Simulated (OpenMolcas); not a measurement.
## BCl$_{2}$ (charge +1): excited-state calculation (part 1 of 4)

BCl$_{2}$, charge +1, SMILES Cl[B+]Cl, computed with NEVPT2/ANO-R1, sfX2C (OpenMolcas 26.06).

The geometry comes from this level: GFN2-xTB.

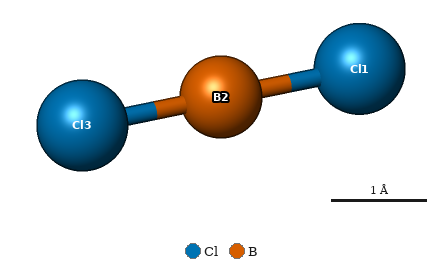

The structure as given in the input (ball-and-stick view, seen at a tilt; atoms are numbered from 1 in the order of the input).

Input:
```
&GATEWAY
Coord = struct.xyz
Basis = ANO-R1
Group = NoSym
&SEWARD
&RASSCF
FileOrb = $CurrDir/step2.RasOrb
Spin = 1
Nactel = 8 0 0
Inactive = 15
Ras2 = 7
CIRoot = 4 4 1
OrbListing = Nothing
&CASPT2
PC-NEVPT2
Multistate = all
```

File struct.xyz:
```
3

Cl    -1.238380     0.766480    -0.591300
B      0.000740     0.001360     0.000550
Cl     1.237640    -0.767840     0.590740
```

Hardware: 1 thread of Arm Neoverse V1, 24 GiB of memory available, shared host.

Launch command:
```bash
export MOLCAS_MEM=1860
pymolcas step3.inp > step3.log
```

Output:
```
--- Start Module: gateway ---

                                              &GATEWAY

                       available to each process: 1.9 GB of memory, 1 thread

++    Symmetry information:
      ---------------------

                    Character Table for C1

                             E
                    a        1  x, y, xy, Rz, z, xz, Ry, yz, Rx, I
--

++    Basis set information:
      ----------------------

      Basis set label: CL.ANO-R...4S3P1D.

      Electronic valence basis set:
      ------------------
      Associated Effective Charge  17.000000 au
      Associated Actual Charge     17.000000 au
      Nuclear Model: Finite nucleus - Gaussian distribution
        Gaussian exponent, Xi/bohr**(-2):  3.84638E+08

      Shell  nPrim  nBasis  Cartesian Spherical Contaminant
         s      17       4        X
         p      11       3        X
         d       7       1                 X

      Basis set label: B.ANO-R...3S2P1D.

      Electronic valence basis set:
      ------------------
      Associated Effective Charge   5.000000 au
      Associated Actual Charge      5.000000 au
      Nuclear Model: Finite nucleus - Gaussian distribution
        Gaussian exponent, Xi/bohr**(-2):  7.11787E+08

      Shell  nPrim  nBasis  Cartesian Spherical Contaminant
         s      12       3        X
         p       7       2        X
         d       3       1                 X

      Basis set label: CL.ANO-R...4S3P1D.

      Electronic valence basis set:
      ------------------
      Associated Effective Charge  17.000000 au
      Associated Actual Charge     17.000000 au
      Nuclear Model: Finite nucleus - Gaussian distribution
        Gaussian exponent, Xi/bohr**(-2):  3.84638E+08

      Shell  nPrim  nBasis  Cartesian Spherical Contaminant
         s      17       4        X
         p      11       3        X
         d       7       1                 X
--

++    Molecular structure info:
      -------------------------

                    ************************************************
                    **** Cartesian Coordinates / bohr, angstrom ****
                    ************************************************

     Center  Label                x              y              z                     x              y              z
        1      CL1             -2.340199       1.448437      -1.117395             -1.238380       0.766480      -0.591300
        2      B2               0.001398       0.002570       0.001039              0.000740       0.001360       0.000550
        3      CL3              2.338801      -1.451007       1.116337              1.237640      -0.767840       0.590740

                    ***************************************
                    *    InterNuclear Distances / bohr    *
                    ***************************************

               1 CL1           2 B2            3 CL3
    1 CL1      0.000000
    2 B2       2.970607        0.000000
    3 CL3      5.940486        2.969886        0.000000

                    *******************************************
                    *    InterNuclear Distances / angstrom    *
                    *******************************************

               1 CL1           2 B2            3 CL3
    1 CL1      0.000000
    2 B2       1.571978        0.000000
    3 CL3      3.143570        1.571596        0.000000

                    **************************************
                    *    Valence Bond Angles / degree    *
                    **************************************
                          Atom centers                 Phi
                      1 CL1      2 B2       3 CL3      179.82
--

            Nuclear Potential Energy            105.88352184 au

--- Stop Module: gateway /rc=_RC_ALL_IS_WELL_ ---

--- Start Module: seward ---

                                              &SEWARD

                       available to each process: 1.9 GB of memory, 1 thread

               SEWARD will generate:
                  Multipole Moment integrals up to order  2
                  Kinetic Energy integrals
                  Nuclear Attraction integrals (finite nuclei - Gaussian type)
                  One-Electron Hamiltonian integrals
                  Velocity integrals
                  Relativistic X2C integrals
                  Orbital angular momentum around ( -0.0004  -0.0008  -0.0003 )
                  Velocity quadrupole around ( -0.0004  -0.0008  -0.0003 )
                  Atomic mean-field integrals
                  Two-Electron Repulsion integrals

                   Integrals are discarded if absolute value <: 1.00E-14
                   Integral cutoff threshold is set to       <: 1.00E-16

            Nuclear Potential Energy            105.88352184 au

      Basis set specifications :
      Symmetry species         a
      Basis functions           50

--- Stop Module: seward /rc=_RC_ALL_IS_WELL_ ---
--- Module seward spent 2 seconds ---

--- Start Module: rasscf ---

                                              &RASSCF

                       available to each process: 1.9 GB of memory, 1 thread

      Header of the ONEINT file:
      --------------------------

      OrdInt status: non-squared

      Cartesian coordinates in angstrom:
      -----------------------------------------------------
      No.  Label        X            Y            Z
      -----------------------------------------------------
       1   CL1       -1.23838000   0.76648000  -0.59130000
       2   B2         0.00074000   0.00136000   0.00055000
       3   CL3        1.23764000  -0.76784000   0.59074000
      -----------------------------------------------------
      Nuclear repulsion energy =  105.88352184

++    Wave function specifications:
      -----------------------------

      Number of closed shell electrons          30
      Number of electrons in active shells       8
      Max number of holes in RAS1 space          0
      Max nr of electrons in RAS3 space          0
      Number of inactive orbitals               15
      Number of active orbitals                  7
      Number of secondary orbitals              28
      Spin quantum number                      0.0
      State symmetry                             1
--

++    Orbital specifications:
      -----------------------

      Symmetry species                           1
                                                 a
      Frozen orbitals                            0
      Inactive orbitals                         15
      Active orbitals                            7
      RAS1 orbitals                              0
      RAS2 orbitals                              7
      RAS3 orbitals                              0
      Secondary orbitals                        28
      Deleted orbitals                           0
      Number of basis functions                 50
--

++    CI expansion specifications:
      ----------------------------

      Number of CSFs                           490
      Number of spin combinations              630
      Number of determinants                  1225
      Number of root(s) required                 4
      Root chosen for geometry opt.              4
      CI roots used                              1     2     3     4
      weights                                0.250 0.250 0.250 0.250
      highest root included in the CI            4
      max. size of the explicit Hamiltonian    200
--

++    Optimization specifications:
      ----------------------------

      RASSCF algorithm: Conventional
      Maximum number of macro iterations       200
      Maximum number of SX iterations          100
      Threshold for RASSCF energy            1.000E-08
      Threshold for max MO rotation          1.000E-01
      Threshold for max BLB element          1.000E-04
      Level shift parameter                  5.000E-01
      Make Quasi-Newton update
--

      The MO-coefficients are taken from the file:
      step2.RasOrb
      Title: RASSCF average (pseudo-natural) orbitals

      Total molecular charge    1.00

      ************************************************************************************************************************
      *                                            Wave function control section                                             *
      ************************************************************************************************************************

                                         RASSCF iterations: Energy and convergence statistics
                                         ----------------------------------------------------

          iter iter root      energy       change     param      element    value   shift minimum  type update hh:mm:ss
 Nr of preliminary CI iterations:   3
        1   1    4    0  -946.12716702    0.00E+00   3.00E-04   14  25 1 -5.54E-05   0.22   0.00    SX    NO    0:00:00
        2   1    3    0  -946.12716704   -1.50E-08*  5.47E-05   16  38 1  1.53E-05   0.22   0.00    SX    NO    0:00:00
        3   1    3    0  -946.12716704   -9.61E-10   2.12E-05   16  38 1  5.40E-06   0.22   0.00    SX    NO    0:00:00
        4   6    4    0  -946.12717046   -3.42E-06*  2.68E-04   16  38 1 -4.79E-05   0.22   0.00    SX    NO    0:00:00
        5   1    3    0  -946.12717047   -9.06E-09   1.80E-04   14  25 1  4.06E-05   0.22   1.32    QN   YES    0:00:00
      Convergence after  5 iterations
        6   3    3    0  -946.12717047   -3.08E-09   1.80E-04   17  27 1 -1.03E-05   0.22   1.32    QN   YES    0:00:00

      ************************************************************************************************************************
                                                      Wave function printout:
                       occupation of active orbitals, and spin coupling of open shells (u,d: Spin up or down)
      ************************************************************************************************************************

      Note: transformation to natural orbitals
      has been made, which may change the order of the CSFs.

      printout of CI-coefficients larger than  0.05 for root  1
      energy=    -946.336811
      conf/sym  1111111     Coeff  Weight
             1  2222000  -0.97628 0.95312
             3  2220200   0.05746 0.00330
            14  22udud0  -0.05182 0.00269
            15  22uudd0  -0.07320 0.00536
            31  2u22d00   0.07396 0.00547
            40  2u2du0d  -0.05300 0.00281
            53  u2220d0  -0.06907 0.00477
            74  2202020   0.05214 0.00272
           131  2022200   0.06287 0.00395
           152  ud22ud0  -0.05186 0.00269
           174  0222020   0.05552 0.00308
           221  uu22dd0  -0.05525 0.00305

      printout of CI-coefficients larger than  0.05 for root  2
      energy=    -946.061083
      conf/sym  1111111     Coeff  Weight
             4  222u0d0   0.09373 0.00879
            11  22u2d00  -0.95902 0.91972
            52  u22d200  -0.09741 0.00949
            59  u22200d   0.07984 0.00638
            91  2ud2200  -0.08470 0.00717
           112  u2d2ud0   0.13177 0.01736
           206  u2u2dd0  -0.11220 0.01259
           296  udu22d0  -0.06416 0.00412
           317  02u2d20   0.07982 0.00637

      printout of CI-coefficients larger than  0.05 for root  3
      energy=    -946.057647
      conf/sym  1111111     Coeff  Weight
             2  222ud00   0.67464 0.45514
            13  22u20d0   0.68809 0.47347
            32  2u2d200   0.13916 0.01936
            39  2u2200d  -0.05197 0.00270
            55  u22udd0   0.08065 0.00651
           114  u2d2020  -0.14183 0.02011
           175  022ud20  -0.06946 0.00482
           191  2uu2dd0   0.07278 0.00530
           276  20u22d0   0.07055 0.00498

      printout of CI-coefficients larger than  0.05 for root  4
      energy=    -946.053141
      conf/sym  1111111     Coeff  Weight
             4  222u0d0   0.96082 0.92317
            11  22u2d00   0.09582 0.00918
            34  2u2dud0   0.13949 0.01946
            35  2u2udd0   0.11505 0.01324
            57  u22d020  -0.08723 0.00761
            94  2ud2020  -0.10103 0.01021
           133  202u2d0   0.08604 0.00740
           155  ud2ud20  -0.06618 0.00438

      Natural orbitals and occupation numbers for root  1
      sym 1:   1.983958   1.979157   1.984811   1.978114   0.035043   0.031079   0.007837

      Natural orbitals and occupation numbers for root  2
      sym 1:   1.933298   1.992248   1.025759   1.976820   0.998993   0.061013   0.011870

      Natural orbitals and occupation numbers for root  3
      sym 1:   1.959280   1.956474   1.491950   1.508345   0.528691   0.548686   0.006573

      Natural orbitals and occupation numbers for root  4
      sym 1:   1.994211   1.933130   1.979132   1.019211   0.065216   1.006354   0.002746

      ************************************************************************************************************************
      *                                                    Final results                                                     *
      ************************************************************************************************************************

++    Final optimization conditions:
      ------------------------------

      Average CI energy                            -946.12717047
      RASSCF energy for state  4                   -946.05314052
      Super-CI energy                                -0.00000000
      RASSCF energy change                            0.00000000
      Max change in MO coefficients               2.024E-04
      Max non-diagonal density matrix element     1.800E-04
      Maximum BLB matrix element                 -1.035E-05
      (orbital pair  17,  27 in symmetry   1)
      Norm of electronic gradient            6.130E-02
--

      Final state energy(ies):
      ------------------------

::    RASSCF root number  1 Total energy:   -946.33681109
::    RASSCF root number  2 Total energy:   -946.06108347
::    RASSCF root number  3 Total energy:   -946.05764681
::    RASSCF root number  4 Total energy:   -946.05314052
      Von Neumann Entropy (Root   1) =  0.28002

      Mulliken population analysis for root number:  1
      -----------------------------------------------

++    Molecular charges:
      ------------------

      Mulliken charges per centre
      ---------------------------

                CL1     B2      CL3
      Total   16.7653  4.4697 16.7649

      N-E      0.2347  0.5303  0.2351

      Total electronic charge=   38.000000

      Total            charge=    1.000000
--

      Expectation values of various properties for root number:  1
      -----------------------------------------------------------

++    Molecular properties:
      ---------------------

      Charge (e):
                      =    1.0000
      Dipole Moment (debye):
      Origin of the operator (angstrom)=   -0.0002   -0.0004   -0.0002
                   X=  2.6403E-03               Y=  3.8476E-03               Z=  1.8671E-03           Total=  5.0260E-03
      Center of Charge (angstrom)
                     X=    0.00033066               Y=    0.00039849               Z=    0.00022160
      Quadrupole Moment (debye*angstrom):
      Origin of the operator (angstrom)=   -0.0002   -0.0004   -0.0002
                  XX= -1.9514E+01              XY= -4.4435E+00              XZ=  3.3921E+00              YY= -2.3953E+01
                  YZ= -2.1298E+00              ZZ= -2.5011E+01
      In traceless form (debye*angstrom)
                  XX=  4.9679E+00              XY= -6.6653E+00              XZ=  5.0882E+00              YY= -1.6901E+00
                  YZ= -3.1946E+00              ZZ= -3.2778E+00
--

      LoProp population analysis for root number:  1
      -----------------------------------------------

++    LoProp analysis:
      ----------------

++    Static properties:
      ------------------

      LoProp Charges per center

                   CL1      B2       CL3
      Nuclear     17.0000   5.0000  17.0000
      Electronic -16.5994  -4.8015 -16.5991

      Total        0.4006   0.1985   0.4009
--

      Natural Bond Order analysis for root number:  1

++    Natural Bond Order analysis
      ---------------------------
      Based on LoProp computed density
      -------------------------------------------------------------------------------------
      Atom A       Atom B       Bond Order
      -------------------------------------------------------------------------------------
      NBO located      0.970 non-bonded electrons on atom CL1
      NBO located      1.010 non-bonded electrons on atom CL1
      NBO located      0.999 non-bonded electrons on atom CL1
      NBO located      1.001 non-bonded electrons on atom CL1
      NBO located      1.000 non-bonded electrons on atom CL1
      NBO located      0.999 non-bonded electrons on atom CL1
      NBO located      1.000 non-bonded electrons on atom CL1
      NBO located      0.991 non-bonded electrons on atom B2
      NBO located      0.970 non-bonded electrons on atom CL3
      NBO located      1.010 non-bonded electrons on atom CL3
      NBO located      0.999 non-bonded electrons on atom CL3
      NBO located      1.001 non-bonded electrons on atom CL3
      NBO located      1.000 non-bonded electrons on atom CL3
      NBO located      0.999 non-bonded electrons on atom CL3
      NBO located      1.000 non-bonded electrons on atom CL3
      The remaining    5.324 electrons are to be considered as diffuse
--

--

      Von Neumann Entropy (Root   2) =  1.26128

      Mulliken population analysis for root number:  2
      -----------------------------------------------

++    Molecular charges:
      ------------------

      Mulliken charges per centre
      ---------------------------

                CL1     B2      CL3
      Total   16.5496  4.8998 16.5506

      N-E      0.4504  0.1002  0.4494
```

Time and hardware: the OpenMolcas run behind this (3 atoms in its input) needed 8.1 s on one thread of Arm Neoverse V1. The machine was shared with other jobs, which can slow a run.
